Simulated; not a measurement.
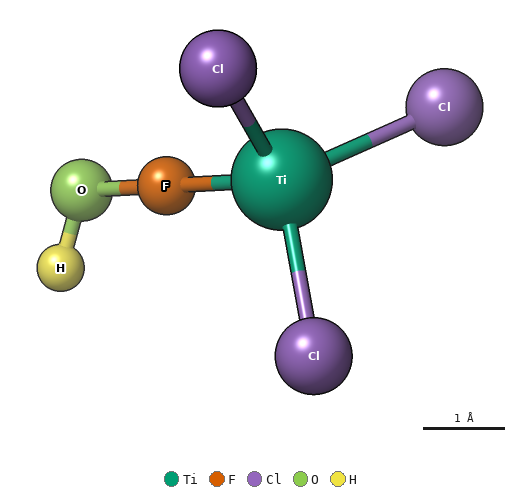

The starting structure (ball-and-stick view, seen at a tilt). Sticks mark near contacts.

## Run report: TiHCl$_{3}$OF, geometry relaxation (part 1 of 2)

- system: TiHCl$_{3}$OF, multiplicity 2
- method: UKS PBE/def2-SVP

The input holds or restrains some coordinates. It belongs to a series of runs on one base structure; here: pulled along the bonds that form and break, towards end B.

Output:
```
The last accepted step is kept in [file] (removed where the run ends without a failure and the disk answers)
Engine: dft, aarch64-unknown-linux-gnu
Functional definition: PBE
  parameter kappa = 0.804
  parameter beta = 0.06672455060314922
  exchange = pbe_x(kappa = kappa, mu = beta*pi^2/3)
  correlation = pbe_c(beta = beta)
1314 factors; their error is unknown
mean field evaluation 1: about -65414.8702 eV, gradient 3.8e1 eV
mean field evaluation 2: about -64821.9275 eV, gradient 3.0e2 eV
mean field evaluation 4: about -65418.9733 eV, gradient 1.8e1 eV
mean field evaluation 8: about -65418.9733 eV, gradient 1.8e1 eV
mean field evaluation 16: about -65421.0591 eV, gradient 1.7e-5 eV
mean field evaluation 32: about -65407.0406 eV, gradient 4.4e1 eV
mean field evaluation 64: about -65420.8988 eV, gradient 1.7e0 eV
mean field -65421.05909023 eV, -2404.1795775794 hartree, gradient 1.7e-5 eV, S^2 0.759439; 6 other end points of the search recorded, 0 dependent functions left out
the calculation of the forces begins
reference -65421.05919573 eV, -2404.1795814565 hartree; 46, 45 occupied and 72, 73 virtual orbitals, 1314 factors
relax step   1: F+E_penalty+E_count = -65421.05909023 eV  Δ(F+E_penalty+E_count) = +0.000e0 eV  max|allowed force component| = 5.894e0 eV/Å  E_restraint = 14.88750000 eV  max|allowed force component, restraints' pulls added| = 3.161e1 eV/Å  Δτ_max = 0.0000 Å  (214 SCF iters, accepted)
  distance F 1 - O 5 = 1.5300 Å
  distance Ti 0 - F 1 = 2.0800 Å
these checks for a lower state are left out or cut short: starts, cluster_reference, orbital_swaps, neighbouring_geometries, increment
1314 factors; their error is unknown
mean field -65420.79571250 eV, -2404.1698986263 hartree, gradient 1.6e-5 eV, S^2 0.757839; 0 other end points of the search recorded, 0 dependent functions left out
[... from here on the field's lines of each further geometry are left out, up to the last ...]
relax step   2: F+E_penalty+E_count = -65420.79571250 eV  Δ(F+E_penalty+E_count) = +2.634e-1 eV  max|allowed force component| = 3.619e0 eV/Å  E_restraint = 6.21457421 eV  max|allowed force component, restraints' pulls added| = 2.084e1 eV/Å  Δτ_max = 0.1950 Å  (51 SCF iters, accepted)
relax step   3: F+E_penalty+E_count = -65420.31169669 eV  Δ(F+E_penalty+E_count) = +4.840e-1 eV  max|allowed force component| = 7.169e0 eV/Å  E_restraint = 0.97013203 eV  max|allowed force component, restraints' pulls added| = 7.840e0 eV/Å  Δτ_max = 0.1927 Å  (46 SCF iters, accepted)
relax step   4: F+E_penalty+E_count = -65420.68925925 eV  Δ(F+E_penalty+E_count) = -3.776e-1 eV  max|allowed force component| = 3.102e0 eV/Å  E_restraint = 0.26037078 eV  max|allowed force component, restraints' pulls added| = 8.364e-1 eV/Å  Δτ_max = 0.1885 Å  (47 SCF iters, accepted)
relax step   5: F+E_penalty+E_count = -65420.65311372 eV  Δ(F+E_penalty+E_count) = +3.615e-2 eV  max|allowed force component| = 3.761e0 eV/Å  E_restraint = 0.20614892 eV  max|allowed force component, restraints' pulls added| = 1.905e-1 eV/Å  Δτ_max = 0.0390 Å  (40 SCF iters, accepted)
relax step   6: F+E_penalty+E_count = -65420.66358303 eV  Δ(F+E_penalty+E_count) = -1.047e-2 eV  max|allowed force component| = 3.684e0 eV/Å  E_restraint = 0.21210411 eV  max|allowed force component, restraints' pulls added| = 2.972e-2 eV/Å  Δτ_max = 0.0506 Å  (40 SCF iters, accepted)
relax step   7: F+E_penalty+E_count = -65420.73259841 eV  Δ(F+E_penalty+E_count) = -6.902e-2 eV  max|allowed force component| = 2.753e0 eV/Å  E_restraint = 0.29510831 eV  max|allowed force component, restraints' pulls added| = 1.288e0 eV/Å  Δτ_max = 0.1951 Å  (46 SCF iters, rejected (line search))
relax step   8: F+E_penalty+E_count = -65420.68082750 eV  Δ(F+E_penalty+E_count) = -1.724e-2 eV  max|allowed force component| = 3.470e0 eV/Å  E_restraint = 0.22574517 eV  max|allowed force component, restraints' pulls added| = 3.118e-1 eV/Å  Δτ_max = 0.0955 Å  (41 SCF iters, accepted)
relax step   9: F+E_penalty+E_count = -65420.69510760 eV  Δ(F+E_penalty+E_count) = -1.428e-2 eV  max|allowed force component| = 3.279e0 eV/Å  E_restraint = 0.23528686 eV  max|allowed force component, restraints' pulls added| = 4.436e-1 eV/Å  Δτ_max = 0.0999 Å  (40 SCF iters, accepted)
relax step  10: F+E_penalty+E_count = -65420.72730461 eV  Δ(F+E_penalty+E_count) = -3.220e-2 eV  max|allowed force component| = 2.896e0 eV/Å  E_restraint = 0.26296199 eV  max|allowed force component, restraints' pulls added| = 8.472e-1 eV/Å  Δτ_max = 0.1461 Å  (48 SCF iters, accepted)
relax step  11: F+E_penalty+E_count = -65420.69631946 eV  Δ(F+E_penalty+E_count) = +3.099e-2 eV  max|allowed force component| = 3.194e0 eV/Å  E_restraint = 0.21251806 eV  max|allowed force component, restraints' pulls added| = 1.029e-1 eV/Å  Δτ_max = 0.0968 Å  (40 SCF iters, accepted)
relax step  12: F+E_penalty+E_count = -65420.76289043 eV  Δ(F+E_penalty+E_count) = -6.657e-2 eV  max|allowed force component| = 2.426e0 eV/Å  E_restraint = 0.28743478 eV  max|allowed force component, restraints' pulls added| = 1.011e0 eV/Å  Δτ_max = 0.1923 Å  (47 SCF iters, rejected (line search))
relax step  13: F+E_penalty+E_count = -65420.71426022 eV  Δ(F+E_penalty+E_count) = -1.794e-2 eV  max|allowed force component| = 2.911e0 eV/Å  E_restraint = 0.22371033 eV  max|allowed force component, restraints' pulls added| = 3.208e-1 eV/Å  Δτ_max = 0.0937 Å  (41 SCF iters, accepted)
relax step  14: F+E_penalty+E_count = -65420.71306676 eV  Δ(F+E_penalty+E_count) = +1.193e-3 eV  max|allowed force component| = 2.822e0 eV/Å  E_restraint = 0.21501186 eV  max|allowed force component, restraints' pulls added| = 1.518e-1 eV/Å  Δτ_max = 0.1000 Å  (40 SCF iters, accepted)
the calculation of the forces begins
reference -65420.71067078 eV, -2404.1667734009 hartree; 46, 45 occupied and 72, 73 virtual orbitals, 1314 factors
relax step  15: F+E_penalty+E_count = -65420.71057230 eV  Δ(F+E_penalty+E_count) = +2.494e-3 eV  max|allowed force component| = 2.832e0 eV/Å  E_restraint = 0.21182166 eV  max|allowed force component, restraints' pulls added| = 9.900e-2 eV/Å  Δτ_max = 0.0130 Å  (44 SCF iters, accepted)
  distance F 1 - O 5 = 1.3487 Å
  distance Ti 0 - F 1 = 3.0242 Å
1314 factors; their error is unknown
mean field evaluation 192: about -65420.7806 eV, gradient 4.0e-1 eV
mean field evaluation 224: about -65420.6749 eV, gradient 3.0e0 eV
```

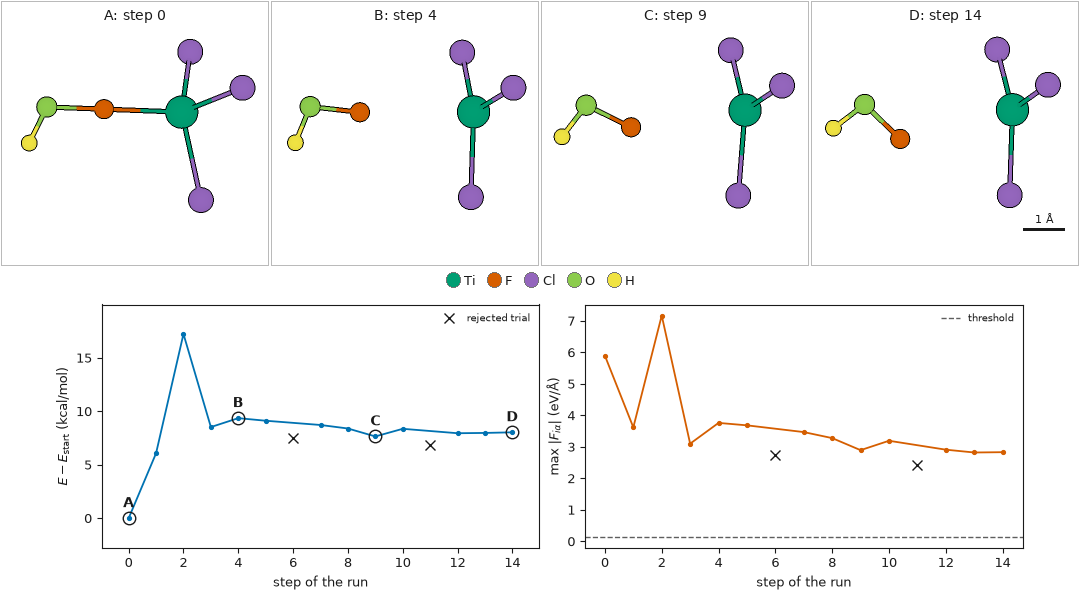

Frames of the restrained relaxation (ball-and-stick view, seen at a tilt) above the curves, on which the letters mark them (the first geometry is step 0 here and step 1 in the log).

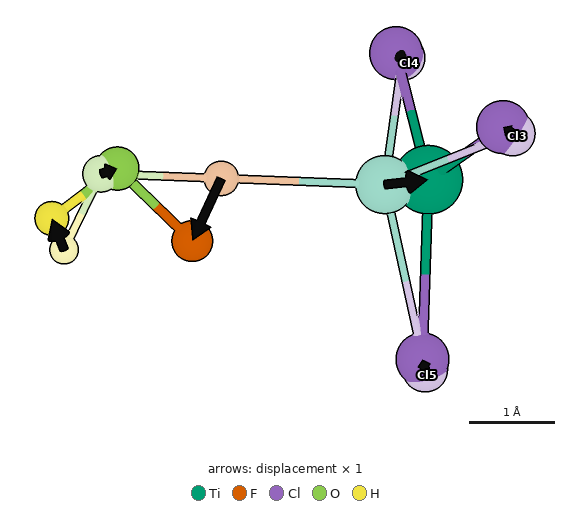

Start (faint) and end (solid) with the displacements as black arrows, at true length (ball-and-stick view, seen at a tilt). The two geometries are laid on each other by the best rigid fit. The largest move after the best rigid fit is that of F2, 0.82 Å. Largest moves by element: F 0.82 Å, Ti 0.55 Å, H 0.43 Å, O 0.22 Å, Cl 0.14 Å. Among the contacts that change: Ti1–F2 2.080 → 3.024 Å, F2–O6 1.530 → 1.349 Å, Ti1–Cl3 2.370 → 2.194 Å, Ti1–Cl5 2.368 → 2.198 Å. Bonds break: Ti1–F2 (2.08 → 3.02 Å). Among the angles that change: Cl3–Ti1–Cl5 109.5° → 119.6°, Cl3–Ti1–Cl4 109.5° → 119.3°, F2–O6–H7 109.5° → 100.6°. After 14 geometry steps the energy has risen by 8.04 kcal/mol. The largest force component goes from 5.9 to 2.8 eV/Å. The line search rejected the trial steps at points 6, 11 (counted from 0) and went back. (Atoms are counted from 1 in the order of the input.)

```
mean field -65420.71057230 eV, -2404.1667697818 hartree, gradient 2.2e-5 eV, S^2 0.755762; 6 other end points of the search recorded, 0 dependent functions left out
the calculation of the forces begins
reference -65420.71067078 eV, -2404.1667734009 hartree; 46, 45 occupied and 72, 73 virtual orbitals, 1314 factors
Total energy: -65420.71067078 eV, -2404.1667734009 hartree
Atom 0 at     0.034319     0.061474    -0.546931 Å, force    -0.013047    -0.030152     0.124033 eV/Å
Atom 1 at    -0.380995    -0.666428     2.358826 Å, force    -1.057103    -1.903426    -2.831837 eV/Å
Atom 2 at     2.224156     0.066065    -0.682395 Å, force     0.012374     0.001021     0.005719 eV/Å
Atom 3 at    -1.054281     1.960632    -0.693476 Å, force    -0.007409     0.012934     0.006108 eV/Å
Atom 4 at    -1.060885    -1.835983    -0.728314 Å, force    -0.006963    -0.010866    -0.001918 eV/Å
Atom 5 at     0.031993     0.077074     3.405542 Å, force     1.048871     1.891222     2.716512 eV/Å
Atom 6 at    -0.306407    -0.463934     4.156247 Å, force     0.023277     0.039267    -0.018616 eV/Å
Dipole moment:    -0.101814    -0.156463     0.612919 e Å
```

Trajectory as extended XYZ (Å, eV, eV/Å), 15 frames, from step=1 to step=15:
```
7
Properties=species:S:1:pos:R:3:forces:R:3 step=1 energy=-65421.05909
Ti    0.0000    0.0000    0.0000    0.0590   0.0712  -0.5281
F     0.0000    0.0000    2.0800   -0.3024  -0.4682  -5.8943
Cl    2.2349    0.0000   -0.7892   -1.9547  -0.0040   0.7691
Cl   -1.1163    1.9339   -0.7892    0.9665  -1.6843   0.7669
Cl   -1.1163   -1.9339   -0.7892    0.9497   1.6475   0.7822
O     0.0000    0.0000    3.6100   -0.0176  -0.0280   5.1349
H    -0.5144   -0.8011    3.9471    0.2994   0.4659  -1.0306
7
Properties=species:S:1:pos:R:3:forces:R:3 step=2 energy=-65420.79571
Ti    0.0007    0.0007   -0.1950    0.0546   0.0670  -0.5199
F    -0.0026   -0.0041    2.2234   -0.3021  -0.4701  -3.5246
Cl    2.2163    0.0000   -0.7843   -1.2865  -0.0044   0.4150
Cl   -1.1072    1.9180   -0.7843    0.6323  -1.1055   0.4127
Cl   -1.1073   -1.9183   -0.7841    0.6176   1.0714   0.4322
O     0.0027    0.0042    3.6538    0.1147   0.1781   3.6195
H    -0.5147   -0.8015    3.9400    0.1694   0.2634  -0.8349
7
Properties=species:S:1:pos:R:3:forces:R:3 step=3 energy=-65420.31170
Ti    0.0024    0.0030   -0.3876    0.0133   0.0071  -0.4088
F    -0.0090   -0.0138    2.3946   -0.0882  -0.1371  -7.1689
Cl    2.2023   -0.0002   -0.7824   -0.5749  -0.0020   0.1772
Cl   -1.1004    1.9059   -0.7825    0.2815  -0.4923   0.1762
Cl   -1.1005   -1.9065   -0.7814    0.2909   0.5047   0.2001
O     0.0060    0.0094    3.6818   -0.0638  -0.1002   7.0701
H    -0.5130   -0.7989    3.9269    0.1413   0.2196  -0.0459
7
Properties=species:S:1:pos:R:3:forces:R:3 step=4 energy=-65420.68926
Ti    0.0170    0.0252   -0.5742   -0.0465  -0.0712   0.0396
F    -0.0430   -0.0660    2.4621   -0.1952  -0.3015  -3.0679
Cl    2.1949    0.0091   -0.8576   -0.0703   0.0103   0.0437
Cl   -1.0874    1.9031   -0.8559    0.0467  -0.0585   0.0441
Cl   -1.0798   -1.8715   -0.8155    0.0715   0.1221   0.0588
O    -0.0016   -0.0026    3.8215    0.2819   0.4362   3.1022
H    -0.5122   -0.7984    4.0890   -0.0881  -0.1373  -0.2205
```

The PBE/def2-SVP relaxation behind this (7 atoms in its input) took 60 s of wall time on 4 threads of Arm Neoverse V1, with a peak memory of 0.32 GiB. Command: `dft run input.yaml --threads 4 --pin off --max-ram 5120MiB --backend cpu --events-out ev --progress --plain --runs-dir out`. The host was shared with other jobs. The program was a development build.
